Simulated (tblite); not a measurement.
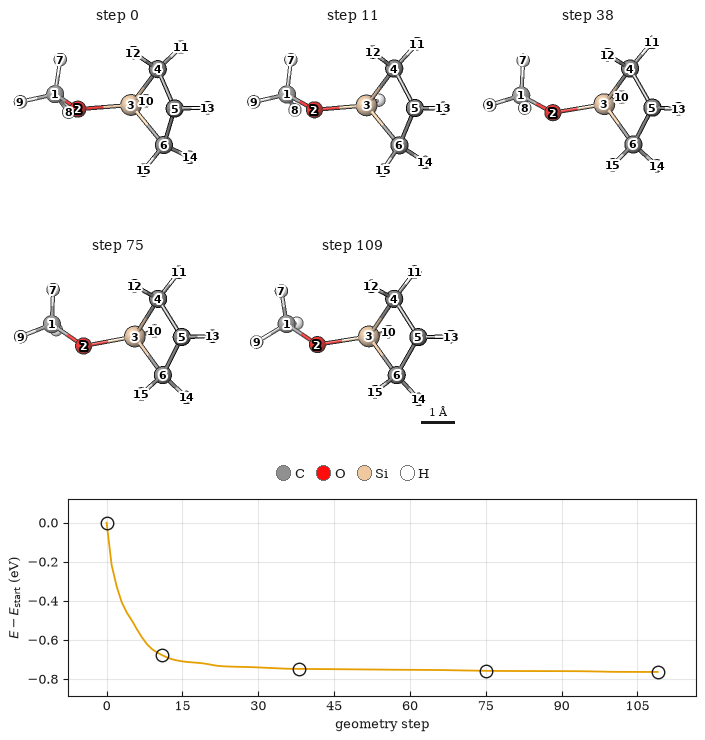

Frames of a relaxation of C₄H₉OSi (multiplicity 2), marked on the history of the run. The picture is a ball-and-stick view, seen from a free direction.

Computed with tblite, GFN2-xTB geometry optimisation, gas phase. 

> Describe the path.

Over 109 geometry steps the energy falls by 0.764 eV. The largest move after the best rigid fit is that of H8, 0.68 Å. Largest moves by element: H 0.68 Å, O 0.48 Å, C 0.33 Å, Si 0.13 Å. Near-neighbour distances that change, for instance: Si3–C4 1.856 → 1.920 Å, O2–Si3 1.679 → 1.620 Å, C4–H12 1.133 → 1.095 Å, C1–H8 1.118 → 1.092 Å. Among the angles between lasting bonds that change: C1–O2–Si3 110.3° → 129.2°, Si3–C6–H14 109.1° → 119.3°, O2–Si3–C4 112.6° → 122.2°. Among other motions, torsion angles change about O2–Si3 by about 25°. From step 0 to 11: H8 moves most (0.32 Å), energy −0.678 eV. From step 11 to 38: H10 moves most (0.26 Å), energy −0.070 eV. From step 38 to 75: H atoms move most (0.27 Å), energy −0.010 eV. From step 75 to 109: H9 moves most (0.30 Å), energy −0.006 eV.

| step | E − E(0), eV |
| --- | --- |
| 0 | 0.0000 |
| 1 | -0.2178 |
| 2 | -0.3270 |
| 3 | -0.4079 |
| 4 | -0.4605 |
| 5 | -0.5003 |
| 6 | -0.5459 |
| 7 | -0.5870 |
| 8 | -0.6224 |
| 9 | -0.6474 |
| 10 | -0.6646 |
| 15 | -0.7097 |
| 20 | -0.7236 |
| 26 | -0.7375 |
| 31 | -0.7418 |
| 36 | -0.7474 |
| 41 | -0.7488 |
| 46 | -0.7498 |
| 52 | -0.7512 |
| 57 | -0.7524 |
| 62 | -0.7532 |
| 67 | -0.7544 |
| 73 | -0.7571 |
| 78 | -0.7587 |
| 83 | -0.7592 |
| 88 | -0.7595 |
| 93 | -0.7599 |
| 99 | -0.7627 |
| 104 | -0.7636 |
| 109 | -0.7638 |

Time and hardware: the GFN2-xTB geometry optimisation behind this (15 atoms in its input) took 0.65 s of wall time on one thread of Arm Neoverse V1, with a peak memory of 0.18 GiB. The host was shared with other jobs, which can slow a run.
